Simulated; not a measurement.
RbTi: single-point calculation

RbTi (2 atoms in the cell), computed with DFT, PBE, plane waves, PAW, no spin polarisation.

The structure was made by swapping elements on the sites of another compound; it need not be a known phase.

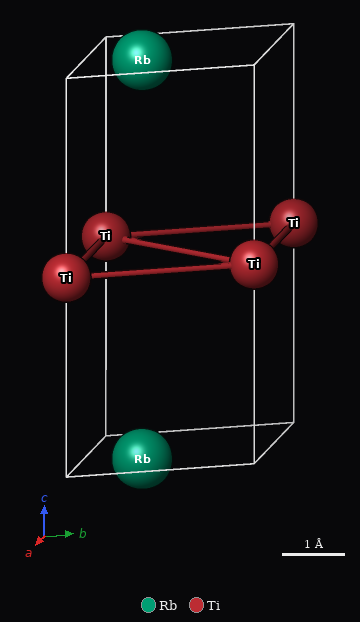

Figure 1. The structure as given in the input (ball-and-stick view of the cell of the calculation, seen slightly off an axis). Near neighbours in the crystal (not all of them lie inside the picture): Rb has 6 Rb at 3.23 Å; Ti has 6 Ti at 3.23 Å.

**Input file**
```yaml
crystal:
  lattice:
    - [3.2332583098, 0.0, 0.0]
    - [-1.6166291549, 2.8000838333, 0.0]
    - [0.0, 0.0, 6.6691069441]
  atoms:
    - { symbol: Rb, position: [0.6666666667, 0.3333333333, 0.0] }
    - { symbol: Ti, position: [0.0, 0.0, 0.5] }
basis:
  ecutwfc: 420
kpoints:
  mp_grid: { grid: [6, 6, 3] }
hamiltonian:
  xc: pbe
scf:
  occupations: { method: gaussian, width: 0.001 }
  convergence: { dr2_threshold: 1.0e-06 }
output:
  forces: true
  eigenvalues: true
  stress: true
```

Run as:
```bash
dft run input.yaml --threads 1 --pin off --max-ram 2560MiB --backend cpu --events-out ev --progress --plain --runs-dir out
```

**What the program printed**
```
Warning: scf.convergence.dr2_threshold = 1e-6 eV is looser than this run's default, which is 1e-7 eV or tighter. The error in the forces grows as the threshold's square root, so leave the key out unless less accurate forces are enough
Warning: output.stress: scf.convergence.dr2_threshold = 1e-6 eV is looser than the 2e-10 eV advised for a printed stress (1e-10 eV for each atom of the cell: 2). What an SCF threshold leaves in a stress goes as its square root, and in the free energy as the threshold itself, and one threshold admits the most on a small cell: of the crystals measured, under no hybrid functional and no lock of the moments, on runs that ended without the residual-converged pass, on stresses that held no estimate of that error, the worst erred by over 100 MPa in a component at 1e-7 eV an atom and by under 5 at 1e-10. Set scf.convergence.dr2_threshold to 2e-10 eV or tighter. The threshold is an SCF's pass mark: one that does not reach it within its budget of iterations ends unconverged, or closes short of it on a stop that the run arms, and scf.convergence.dr2_threshold's page says what that costs each kind of run
Engine: dft, aarch64-unknown-linux-gnu
Pseudopotentials: kind: paw
Pseudopotential: Rb, paw, valence charge 9, recommended cutoff 420 eV (normal), Rb.paw
Pseudopotential: Ti, paw, valence charge 12, recommended cutoff 420 eV (normal), Ti.paw
Functional definition: PBE
  parameter kappa = 0.804
  parameter beta = 0.06672455060314922
  exchange = pbe_x(kappa = kappa, mu = beta*pi^2/3)
  correlation = pbe_c(beta = beta)
Crystal: 2 atoms, lattice volume = 60.378 Å³
Basis set: ecut = 420 eV, 1235 PW (Γ), exchange–correlation on 48×48×90 points (8 copies of the dense FFT grid, shifted against one another)
Bands: 15, of which v1, the nominal top of the filled ones, is band 11 counted from 1 (10 counted from 0)
Symmetry: 12 space group operations
Space group: P-6m2 (ITA 187), of the structure as read, at distance tolerance 3.9e-5 Å
k-points: 14 of 108 (time reversal used)
Non-local potential: Rb, projectors of the file, l = 0: 3, l = 1: 2, l = 2: 2
Non-local potential: Ti, projectors of the file, l = 0: 3, l = 1: 2, l = 2: 3, l = 3: 1
PAW form: soft (Blöchl's): semilocal exchange-correlation on the pseudo side does not see the compensation charge
PAW one-centre angular grid: Rb, 110 points (default); XC on 64 Gauss nodes
PAW one-centre angular grid: Ti, 590 points (default); XC on 64 Gauss nodes
Initial density: superposition of atomic densities (neutral atoms: chi_scale 0, normalization atom), corrected by the library's trained network
Initial wavefunctions: pseudopotential atomic-orbital guess
Functional: x = pbe(κ = 0.804, μ = 0.2195149727645171), c = pbe(β = 0.06672455060314922)
SCF iter   1: F=—  HF=-5764.232988 eV  |F-HF|=—  |Δ(HF+E_count)|=         —  Δρ=2.75e-3  dr2=7.92e-3  ethr=1.77e-3  ⟨swp⟩=6.1  Hψ=1263  notcnv=0
preconditioner: auto → none  [insulator: Δε(μ)=0.030 eV  Ē_g=8.799 eV  σ=0.001 eV  W_gap=0.83  n_scr=10 (ndim 8)  ℏωp=15.8 eV  f_vac=0.000  D(μ)=78.52/eV (n_scr^D=3686)  ε∞_Penn≈4.2]
SCF iter   2: F=—  HF=-5764.234146 eV  |F-HF|=—  |Δ(HF+E_count)|=   1.16e-3  Δρ=3.04e-3  dr2=2.61e-2  ethr=3.77e-5  ⟨swp⟩=2.6  Hψ=431  notcnv=0  defer=9
SCF iter   3: F=—  HF=-5764.232573 eV  |F-HF|=—  |Δ(HF+E_count)|=   1.57e-3  Δρ=1.01e-3  dr2=8.80e-4  ethr=3.77e-5  ⟨swp⟩=2.1  Hψ=292  notcnv=0  defer=9
SCF iter   4: F=—  HF=-5764.232633 eV  |F-HF|=—  |Δ(HF+E_count)|=   6.04e-5  Δρ=4.02e-4  dr2=4.69e-4  ethr=4.19e-6  ⟨swp⟩=2.0  Hψ=290  notcnv=0  defer=9
SCF iter   5: F=—  HF=-5764.232596 eV  |F-HF|=—  |Δ(HF+E_count)|=   3.70e-5  Δρ=2.14e-4  dr2=1.21e-4  ethr=2.23e-6  ⟨swp⟩=2.0  Hψ=244  notcnv=0  defer=9
SCF iter   6: F=—  HF=-5764.232580 eV  |F-HF|=—  |Δ(HF+E_count)|=   1.62e-5  Δρ=8.18e-5  dr2=1.72e-5  ethr=5.75e-7  ⟨swp⟩=2.1  Hψ=238  notcnv=0  defer=9
SCF iter   7: F=-5764.232577 eV  HF=-5764.232577 eV  |F-HF|=7.16e-7  |Δ(HF+E_count)|=   2.56e-6  Δρ=2.34e-5  dr2=8.41e-7  ethr=4.76e-9  ⟨swp⟩=6.4  Hψ=963  notcnv=0
SCF 1 converged in 7 iterations: F = -5764.232577 eV  dr2 = 8.41e-7
  greatest PAW one-centre occupation: 0.999 electrons in one spin orbital (limit 2), on the Ti atom at site 1 (counted from 0), in its partial waves of l = 0
```

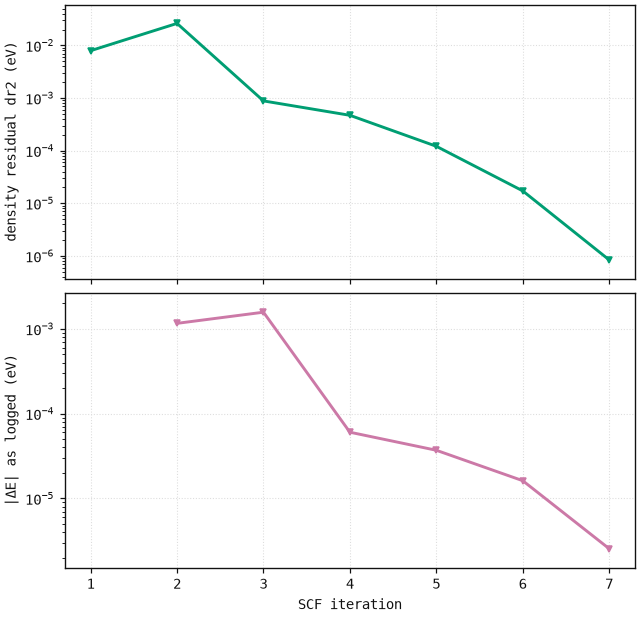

Figure 2. Convergence of the self-consistent field: density residual dr2 and size of the energy change against the SCF iteration. The residual comes down, with one marked jump up, by a factor of about 3, at step 2.

```
SCF converged after 7 iterations
Free energy (F): -5764.232577 eV
Harris-Foulkes:  -5764.232577 eV  (|F-HF|=7.16e-7)
Internal energy: -5764.232537 eV  (E = F + TS)
E sigma→0 (E₀):  -5764.232557 eV
Entropy (-TS):   -0.000039 eV (-0.020 meV/atom)
Fermi energy:    8.081715 eV
--- Per-component energies (eV) ---
  E_band       = -287.278833
  E_kinetic    = 461.221693
  E_local      = -1640.830490  (includes V_loc(G=0)·N_el)
  E_nonlocal   = 183.501144
  E_hartree    = 586.224248
  E_xc         = -225.942291
  E_vxc        = -256.075889  (∫ρ·V_xc dr)
  E_paw        = -3665.559015  (= ΣΔE_a)
  E_vpaw       = -207.563885  (= ΣTr[D̂ρ^β])
  E_aug_tail   = 0.000119  (compensation charges beyond the density's cutoff)
  E_ewald      = -1462.847946
  E_smearing   = -0.000039  (= −TS)
  E_closure    = -0.000000  (closes the sum)
  Σ components = -5764.232577   (vs F -5764.232577, Δ=0.00e0)
--- Forces (eV/Å), atoms counted from 1 ---
  atom   1  Rb     0.00000000    -0.00000000     0.00000000
  atom   2  Ti    -0.00000000     0.00000000     0.00000000
  max |Σ_I F_I| component: 4.63e-17 eV/Å
--- Stress (GPa, compression-positive) ---
        0.331265       0.000000       0.000000
        0.000000       0.331265       0.000000
        0.000000       0.000000      -0.691564
  P = ⅓ Tr σ = -0.0097 GPa (-0.097 kbar)
--- Band table (eV; the first three rows and the last of 14) ---
  k-point 0: bands = ["-49.2066", "-25.5793", "-25.2679", "-25.2679", "-21.2688", "-5.1786", "-3.9601", "-3.9601", "4.0057", "7.2172", "8.6260", "8.9304", "8.9304", "9.3259", "9.7167"]
  k-point 1: bands = ["-49.2066", "-25.5794", "-25.2679", "-25.2679", "-21.2684", "-5.1924", "-3.9601", "-3.9601", "4.4144", "6.6547", "8.1705", "8.9280", "8.9280", "9.6430", "9.7137"]
  k-point 2: bands = ["-49.2015", "-25.5736", "-25.3105", "-25.2781", "-21.1499", "-5.0332", "-4.7547", "-4.1242", "4.6416", "7.7183", "8.1884", "8.6411", "9.2643", "9.6271", "10.0229"]
  k-point 13: bands = ["-49.1837", "-25.5538", "-25.3862", "-25.3859", "-20.6984", "-5.9541", "-5.9383", "-4.4725", "7.9064", "8.0542", "8.2571", "8.3069", "8.3974", "10.9668", "10.9830"]
```

**Results in brief**

```csv
quantity,value
outcome,converged
space group (tolerance 0.01 Å),P-6m2 (187)
electrons treated,21
free energy,−5764.2326 eV
Fermi energy,8.082 eV
gap on the k-point mesh,none (metallic)
pressure,−0.01 GPa
largest force (length of the vector),under 0.001 eV/Å
hardware,"1 thread of Arm Neoverse V1, 24 GiB of memory available, shared host"
wall time,2 s
peak memory,0.29 GiB
```

**Remarks**

Settings chosen away from the usual ones: kpoints.mp_grid.grid set to [6, 6, 3] (from [18, 18, 10]); scf.occupations.width set to 0.001 (from 0.1); scf.convergence.dr2_threshold set to 1e-06. These settings are looser than, or depart from, a standard set-up, so the numbers are not reference values for this system. The program warns: the SCF threshold is loose for the printed forces; the SCF threshold is looser than advised for the printed stress.
